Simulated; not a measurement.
# Two runs on C₂H₈Si

System: C₂H₈Si.
Method of run 1: RKS PBE0-D4/def2-TZVPP.

The geometry comes from this level: PBE0-D4/def2-TZVP. Text and figures count atoms from 1; the logs count them from 0 in places.

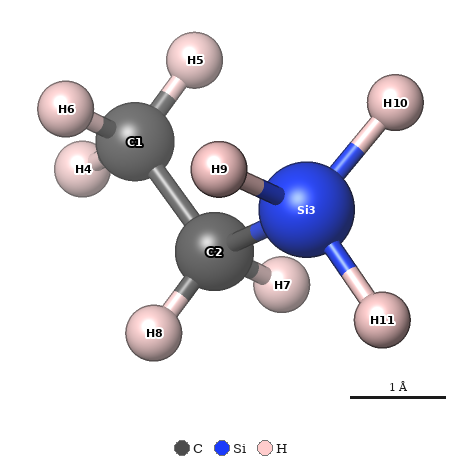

The input geometry (ball-and-stick view, seen at a tilt; atoms are numbered from 1 in the order of the input). Bond lengths as drawn: C–C 1.53 Å, C–H 1.09 to 1.10 Å, C–Si 1.88 Å and H–Si 1.49 Å.

### Input file, run 1
```yaml
crystal:
  periodic: [false, false, false]
  atoms:
    - {symbol: C, position_ang: [-0.823549, 1.066924, -0.423604]}
    - {symbol: C, position_ang: [-0.543207, -0.415636, -0.195651]}
    - {symbol: Si, position_ang: [1.152616, -0.749698, 0.534646]}
    - {symbol: H, position_ang: [-1.817422, 1.227676, -0.849021]}
    - {symbol: H, position_ang: [-0.097074, 1.509072, -1.110417]}
    - {symbol: H, position_ang: [-0.771575, 1.630891, 0.511389]}
    - {symbol: H, position_ang: [-0.623580, -0.969857, -1.137005]}
    - {symbol: H, position_ang: [-1.293674, -0.848809, 0.474370]}
    - {symbol: H, position_ang: [1.294203, -0.066462, 1.850540]}
    - {symbol: H, position_ang: [2.217433, -0.232745, -0.369431]}
    - {symbol: H, position_ang: [1.371131, -2.208456, 0.734784]}
basis:
  gaussian: {orbitals: def2-TZVPP}
hamiltonian: {xc: pbe0, dispersion: d4}
output: {orbitals: {seedname: orbitals}}
```

Hardware: 2 CPU threads, shared host.

### Output (run 1)
```
Functional definition: PBE0
  parameter a = 0.25
  parameter kappa = 0.804
  parameter beta = 0.06672455060314922
  exchange = (1 - a)*pbe_x(kappa = kappa, mu = beta*pi^2/3) + a*exact_x
  correlation = pbe_c(beta = beta)
1123 factors; their error is unknown
mean field evaluation 1: about -10070.0566 eV, gradient 5.5e1 eV
mean field evaluation 2: about -10065.6264 eV, gradient 6.6e1 eV
mean field evaluation 4: about -10077.0781 eV, gradient 1.6e0 eV
mean field evaluation 8: about -10077.0911 eV, gradient 5.6e-2 eV
mean field -10077.09107244 eV, -370.3262664145 hartree, gradient 5.7e-5 eV, S^2 0.000000; 0 other end points of the search recorded, 0 dependent functions left out
reference -10077.09110503 eV, -370.3262676121 hartree; 17, 17 occupied and 199, 199 virtual orbitals, 1123 factors
Total energy: -10077.23885804 eV, -370.3316974351 hartree
```

The input of run 2 differs as follows (lines with − go, lines with + come):
```diff
-  gaussian: {orbitals: def2-TZVPP}
+  gaussian: {orbitals: "def2-QZVPP.json"}
```

How does run 2 compare with run 1?

The total energy of run 2 is 9.3 kcal/mol lower, which measures the change of settings and not a stability. The LUMO goes from 0.70 to 0.43 eV. The basis functions go from 216 to 424.

### Output (run 2)
```
Functional definition: PBE0
  parameter a = 0.25
  parameter kappa = 0.804
  parameter beta = 0.06672455060314922
  exchange = (1 - a)*pbe_x(kappa = kappa, mu = beta*pi^2/3) + a*exact_x
  correlation = pbe_c(beta = beta)
1235 factors; their error is unknown
mean field evaluation 1: about -10069.5676 eV, gradient 5.8e1 eV
mean field evaluation 2: about -10064.1598 eV, gradient 7.1e1 eV
mean field evaluation 4: about -10077.4805 eV, gradient 1.9e0 eV
mean field evaluation 8: about -10077.4924 eV, gradient 3.2e-2 eV
mean field -10077.49236461 eV, -370.3410136298 hartree, gradient 1.3e-5 eV, S^2 0.000000; 0 other end points of the search recorded, 0 dependent functions left out
reference -10077.49240759 eV, -370.3410152091 hartree; 17, 17 occupied and 407, 407 virtual orbitals, 1235 factors
Total energy: -10077.64016060 eV, -370.3464450322 hartree
```

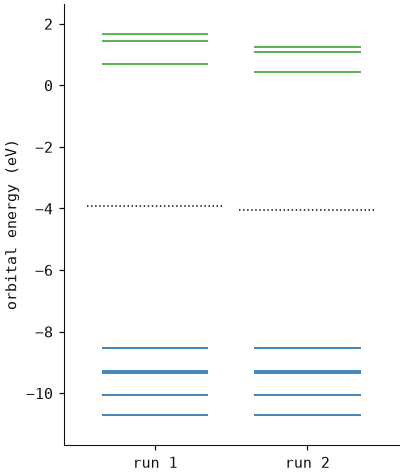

The five highest filled and three lowest empty orbital energies of the two runs; the dotted lines part filled from empty levels. The HOMO–LUMO gap is 9.22 eV in run 1 and 8.96 eV in run 2.

### The two runs side by side

| quantity | run 1 | run 2 |
| --- | --- | --- |
| outcome | converged | converged |
| total energy (hartree) | −370.331697 | −370.346445 |
| HOMO (eV) | −8.52 | −8.52 |
| LUMO (eV) | 0.70 | 0.43 |
| basis functions | 216 | 424 |
| wall time (shared host) | 2.4 s | 8 s |
